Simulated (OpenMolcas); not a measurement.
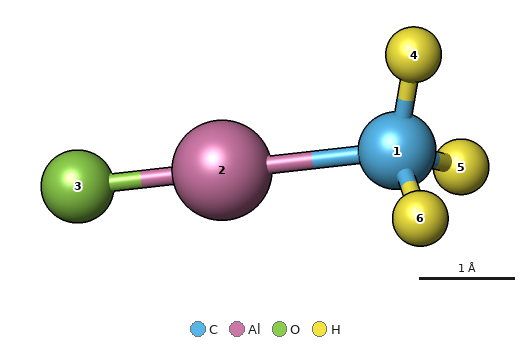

Fig. 1: The structure (ball-and-stick view, seen at a tilt; atoms are numbered from 1 in the order of the input). Sticks mark near contacts. Bond lengths as drawn: Al–C 1.93 Å, Al–O 1.60 Å and C–H 1.09 Å.

## Single-point calculation, with input and output: CH3AlO (part 1 of 3)

CH3AlO, computed with CASSCF/ANO-R1, sfX2C (OpenMolcas 26.06).

The geometry comes from this level: PBE0-D4/def2-TZVP.

Log:
```
--- Start Module: gateway ---

                                              &GATEWAY

                       available to each process: 1.9 GB of memory, 1 thread

++    Symmetry information:
      ---------------------

                    Character Table for C1

                             E
                    a        1  x, y, xy, Rz, z, xz, Ry, yz, Rx, I
--

++    Basis set information:
      ----------------------

      Basis set label: C.ANO-R...2S1P.

      Electronic valence basis set:
      ------------------
      Associated Effective Charge   6.000000 au
      Associated Actual Charge      6.000000 au
      Nuclear Model: Finite nucleus - Gaussian distribution
        Gaussian exponent, Xi/bohr**(-2):  6.80775E+08

      Shell  nPrim  nBasis  Cartesian Spherical Contaminant
         s      12       2        X
         p       7       1        X

      Basis set label: AL.ANO-R...3S2P.

      Electronic valence basis set:
      ------------------
      Associated Effective Charge  13.000000 au
      Associated Actual Charge     13.000000 au
      Nuclear Model: Finite nucleus - Gaussian distribution
        Gaussian exponent, Xi/bohr**(-2):  4.43360E+08

      Shell  nPrim  nBasis  Cartesian Spherical Contaminant
         s      16       3        X
         p      11       2        X

      Basis set label: O.ANO-R...2S1P.

      Electronic valence basis set:
      ------------------
      Associated Effective Charge   8.000000 au
      Associated Actual Charge      8.000000 au
      Nuclear Model: Finite nucleus - Gaussian distribution
        Gaussian exponent, Xi/bohr**(-2):  5.86314E+08

      Shell  nPrim  nBasis  Cartesian Spherical Contaminant
         s      13       2        X
         p       8       1        X

      Basis set label: H.ANO-R...1S.

      Electronic valence basis set:
      ------------------
      Associated Effective Charge   1.000000 au
      Associated Actual Charge      1.000000 au
      Nuclear Model: Finite nucleus - Gaussian distribution
        Gaussian exponent, Xi/bohr**(-2):  2.12482E+09

      Shell  nPrim  nBasis  Cartesian Spherical Contaminant
         s       7       1        X
--

++    Molecular structure info:
      -------------------------

                    ************************************************
                    **** Cartesian Coordinates / bohr, angstrom ****
                    ************************************************

     Center  Label                x              y              z                     x              y              z
        1      C1              -0.779512       0.941462      -0.596020             -0.412500       0.498200      -0.315400
        2      AL2              1.316572      -1.590016       1.006279              0.696700      -0.841400       0.532500
        3      O3               3.045672      -3.677974       2.328332              1.611700      -1.946300       1.232100
        4      H4               0.123210       2.795094      -0.498699              0.065200       1.479100      -0.263900
        5      H5              -2.614625       1.059947       0.341662             -1.383600       0.560900       0.180800
        6      H6              -1.091128       0.471298      -2.581555             -0.577400       0.249400      -1.366100

                    ***************************************
                    *    InterNuclear Distances / bohr    *
                    ***************************************

               1 C1            2 AL2           3 O3            4 H4            5 H5            6 H6
    1 C1       0.000000
    2 AL2      3.656406        0.000000
    3 O3       6.672559        3.016153        0.000000
    4 H4       2.064057        4.787302        7.644180        0.000000
    5 H5       2.064201        4.787309        7.644195        3.348534        0.000000
    6 H6       2.064100        4.787336        7.644380        3.348572        3.348545        0.000000

                    *******************************************
                    *    InterNuclear Distances / angstrom    *
                    *******************************************

               1 C1            2 AL2           3 O3            4 H4            5 H5            6 H6
    1 C1       0.000000
    2 AL2      1.934887        0.000000
    3 O3       3.530966        1.596079        0.000000
    4 H4       1.092252        2.533331        4.045126        0.000000
    5 H5       1.092328        2.533335        4.045134        1.771968        0.000000
    6 H6       1.092275        2.533349        4.045232        1.771988        1.771974        0.000000

                    **************************************
                    *    Valence Bond Angles / degree    *
                    **************************************
                          Atom centers                 Phi
                      4 H4       1 C1       5 H5       108.41
                      4 H4       1 C1       6 H6       108.42
                      5 H5       1 C1       6 H6       108.41
--

            Nuclear Potential Energy             83.90955316 au

--- Stop Module: gateway /rc=_RC_ALL_IS_WELL_ ---

--- Start Module: seward ---

                                              &SEWARD

                       available to each process: 1.9 GB of memory, 1 thread

               SEWARD will generate:
                  Multipole Moment integrals up to order  2
                  Kinetic Energy integrals
                  Nuclear Attraction integrals (finite nuclei - Gaussian type)
                  One-Electron Hamiltonian integrals
                  Velocity integrals
                  Relativistic X2C integrals
                  Orbital angular momentum around (  1.2289  -1.4840   0.9393 )
                  Velocity quadrupole around (  1.2289  -1.4840   0.9393 )
                  Atomic mean-field integrals
                  Two-Electron Repulsion integrals

                   Integrals are discarded if absolute value <: 1.00E-14
                   Integral cutoff threshold is set to       <: 1.00E-16

            Nuclear Potential Energy             83.90955316 au

      Basis set specifications :
      Symmetry species         a
      Basis functions           22

--- Stop Module: seward /rc=_RC_ALL_IS_WELL_ ---
--- Module seward spent 2 seconds ---

--- Start Module: rasscf ---

                                              &RASSCF

                       available to each process: 1.9 GB of memory, 1 thread

      Header of the ONEINT file:
      --------------------------

      OrdInt status: non-squared

      Cartesian coordinates in angstrom:
      -----------------------------------------------------
      No.  Label        X            Y            Z
      -----------------------------------------------------
       1   C1        -0.41250000   0.49820000  -0.31540000
       2   AL2        0.69670000  -0.84140000   0.53250000
       3   O3         1.61170000  -1.94630000   1.23210000
       4   H4         0.06520000   1.47910000  -0.26390000
       5   H5        -1.38360000   0.56090000   0.18080000
       6   H6        -0.57740000   0.24940000  -1.36610000
      -----------------------------------------------------
      Nuclear repulsion energy =   83.90955316

++    Wave function specifications:
      -----------------------------

      Number of closed shell electrons          28
      Number of electrons in active shells       2
      Max number of holes in RAS1 space          0
      Max nr of electrons in RAS3 space          0
      Number of inactive orbitals               14
      Number of active orbitals                  2
      Number of secondary orbitals               6
      Spin quantum number                      0.0
      State symmetry                             1
--

++    Orbital specifications:
      -----------------------

      Symmetry species                           1
                                                 a
      Frozen orbitals                            0
      Inactive orbitals                         14
      Active orbitals                            2
      RAS1 orbitals                              0
      RAS2 orbitals                              2
      RAS3 orbitals                              0
      Secondary orbitals                         6
      Deleted orbitals                           0
      Number of basis functions                 22
--

++    CI expansion specifications:
      ----------------------------

      Number of CSFs                             3
      Number of spin combinations                3
      Number of determinants                     4
      Number of root(s) required                 1
      Root chosen for geometry opt.              1
      CI root used                               1

      highest root included in the CI            1
      max. size of the explicit Hamiltonian      3
--

++    Optimization specifications:
      ----------------------------

      RASSCF algorithm: Conventional
      Maximum number of macro iterations       200
      Maximum number of SX iterations          100
      Threshold for RASSCF energy            1.000E-08
      Threshold for max MO rotation          1.000E-01
      Threshold for max BLB element          1.000E-04
      Level shift parameter                  5.000E-01
      Make Quasi-Newton update
--

      The MO-coefficients are taken from the file:
      step1.LocOrb
      Title:Localised orbitals

      Total molecular charge    0.00

      Molecular orbitals exchanged:
        In symmetry  1 :  13  15

      ************************************************************************************************************************
      *                                            Wave function control section                                             *
      ************************************************************************************************************************

                                         RASSCF iterations: Energy and convergence statistics
                                         ----------------------------------------------------

          iter iter root      energy       change     param      element    value   shift minimum  type update hh:mm:ss
 Nr of preliminary CI iterations:   1
        1   1   18    1  -356.46482433    0.00E+00   2.54E-01*  16  22 1 -7.48E-03*  0.00   0.00    SX    NO    0:00:00
        2   1   11    1  -356.46923716   -4.41E-03* -9.38E-02   15  22 1 -1.31E-02*  0.00   0.00    SX    NO    0:00:00
        3   1   10    1  -356.47035457   -1.12E-03*  6.02E-02   14  17 1 -1.72E-02*  0.00   0.00    SX    NO    0:00:00
        4   1   10    1  -356.47166450   -1.31E-03* -4.32E-02   13  18 1  1.59E-02*  0.00   0.00    SX    NO    0:00:00
        5   1   11    1  -356.47137609    2.88E-04* -2.03E-02   14  17 1 -3.26E-02*  0.00   0.40    SX   YES    0:00:00
        6   1   10    1  -356.47255589   -1.18E-03* -3.40E-02   13  18 1  1.67E-02*  0.00   0.77    QN   YES    0:00:00
        7   1    9    1  -356.47280664   -2.51E-04* -4.73E-02   14  17 1 -1.10E-02*  0.00   0.85    QN   YES    0:00:00
        8   1    9    1  -356.47314808   -3.41E-04* -1.85E-02   14  17 1 -5.18E-03*  0.00   1.20    QN   YES    0:00:00
        9   1    9    1  -356.47325456   -1.06E-04* -1.88E-01*  14  17 1 -9.78E-03*  0.00   1.28    QN   YES    0:00:00
       10   1    9    1  -356.47220523    1.05E-03* -5.71E-02   13  18 1  2.18E-02*  0.02   0.47    LS   YES    0:00:00
       11   1    9    1  -356.47304014   -8.35E-04* -6.71E-02   14  17 1 -2.13E-02*  0.00   2.50    LS   YES    0:00:00
       12   1    9    1  -356.47341023   -3.70E-04* -2.43E-02   14  17 1 -2.39E-02*  0.00   0.89    QN   YES    0:00:00
       13   1   10    1  -356.47344375   -3.35E-05* -1.43E-02    9  19 1  6.74E-03*  0.00   0.51    QN   YES    0:00:00
       14   1   10    1  -356.47359622   -1.52E-04* -4.68E-02   14  17 1 -1.10E-02*  0.00   2.50    QN   YES    0:00:00
       15   1   10    1  -356.47396677   -3.71E-04* -5.77E-02   10  21 1  5.00E-03*  0.00   1.64    QN   YES    0:00:00
       16   1   10    1  -356.47432318   -3.56E-04* -2.96E-01*  10  21 1  7.65E-03*  0.00   2.50    QN   YES    0:00:00
       17   1   21    1  -356.47625876   -1.94E-03* -2.08E-01*  11  20 1  2.13E-02*  0.00   1.26    QN   YES    0:00:00
       18   1   25    1  -356.47714543   -8.87E-04* -4.08E-02    9  19 1 -3.17E-02*  0.00   0.97    QN   YES    0:00:00
       19   1   56    1  -356.47767270   -5.27E-04* -7.25E-02   11  20 1  3.03E-02*  0.00   1.27    QN   YES    0:00:00
       20   1   57    1  -356.47800017   -3.27E-04* -6.68E-02   13  18 1  4.90E-02*  0.00   0.72    QN   YES    0:00:00
       21   1   23    1  -356.47730027    7.00E-04* -4.84E-02   10  21 1  3.21E-02*  0.00   0.26    SX   YES    0:00:00
       22   1   21    1  -356.48183760   -4.54E-03*  1.83E-01*   8  16 1 -1.80E-02*  0.00   2.06    QN   YES    0:00:00
       23   1   12    1  -356.48937459   -7.54E-03* -2.57E-01*  10  21 1 -1.20E-02*  0.03   2.28    QN   YES    0:00:00
       24   1   10    1  -356.49547405   -6.10E-03*  1.10E-01*  10  21 1 -2.09E-02*  0.08   1.24    QN   YES    0:00:00
       25   1   10    1  -356.49724339   -1.77E-03*  1.05E-01*  14  17 1 -1.60E-02*  0.09   1.43    QN   YES    0:00:00
       26   1   10    1  -356.49848762   -1.24E-03*  5.70E-02   14  17 1 -1.55E-02*  0.10   1.47    QN   YES    0:00:00
       27   1   10    1  -356.49899663   -5.09E-04*  2.72E-02   14  17 1 -1.62E-02*  0.10   1.37    QN   YES    0:00:00
       28   1   10    1  -356.49904040   -4.38E-05*  8.56E-03   13  18 1 -1.81E-02*  0.10   0.83    QN   YES    0:00:00
       29   1   10    1  -356.49898404    5.64E-05* -1.35E-02   13  18 1 -1.89E-02*  0.10  -0.50    QN   YES    0:00:00
       30   1   10    1  -356.49917845   -1.94E-04* -6.16E-03   13  18 1 -1.27E-02*  0.10   1.37    QN   YES    0:00:00
       31   1   10    1  -356.49933080   -1.52E-04*  9.36E-03   13  18 1 -1.05E-02*  0.10   1.39    QN   YES    0:00:00
       32   1   10    1  -356.49961920   -2.88E-04* -3.48E-03   10  21 1  6.15E-03*  0.11   0.92    QN   YES    0:00:00
       33   1   10    1  -356.49965780   -3.86E-05* -5.12E-03   14  17 1 -6.65E-03*  0.11   2.50    LS   YES    0:00:00
       34   1   10    1  -356.49962971    2.81E-05* -6.01E-03   14  17 1 -9.72E-03*  0.11   0.26    QN   YES    0:00:00
       35   1    9    1  -356.49973055   -1.01E-04* -5.51E-03   12  16 1 -9.18E-04*  0.11   1.07    QN   YES    0:00:00
       36   1    9    1  -356.49974271   -1.22E-05* -1.65E-02   13  18 1 -3.17E-03*  0.11   1.20    QN   YES    0:00:00
       37   1   10    1  -356.49971236    3.04E-05* -6.96E-03   14  17 1  2.52E-03*  0.11   0.38    LS   YES    0:00:00
       38   1   10    1  -356.49974523   -3.29E-05* -1.01E-02   13  18 1 -2.52E-03*  0.11   2.50    LS   YES    0:00:00
       39   1    9    1  -356.49974112    4.11E-06* -5.50E-03   14  17 1 -4.99E-03*  0.11   0.52    QN   YES    0:00:00
       40   1    9    1  -356.49975654   -1.54E-05*  1.04E-03   13  18 1 -1.17E-03*  0.11   1.09    QN   YES    0:00:00
       41   1    9    1  -356.49975943   -2.89E-06*  1.56E-01*  13  18 1 -1.80E-03*  0.11   1.54    QN   YES    0:00:00
       42   1   43    1  -356.49030912    9.45E-03*  7.53E-02   13  18 1  5.69E-02*  0.12   0.03    LS   YES    0:00:00
       43   1   14    1  -356.49724644   -6.94E-03*  7.81E-02   12  15 1 -1.08E-02*  0.13   2.50    LS   YES    0:00:00
       44   1   10    1  -356.49976373   -2.52E-03*  1.07E-02   14  17 1 -1.23E-02*  0.12   0.92    QN   YES    0:00:00
       45   1   10    1  -356.49970858    5.52E-05*  5.46E-03   13  18 1  3.69E-03*  0.12   0.25    LS   YES    0:00:00
```

The OpenMolcas run behind this (6 atoms in its input) took 24 s of wall time on one thread of AMD EPYC 7R43 (Zen 3). Command: `pymolcas step2.input > step2.log`. The host was shared with other jobs, which can slow a run.
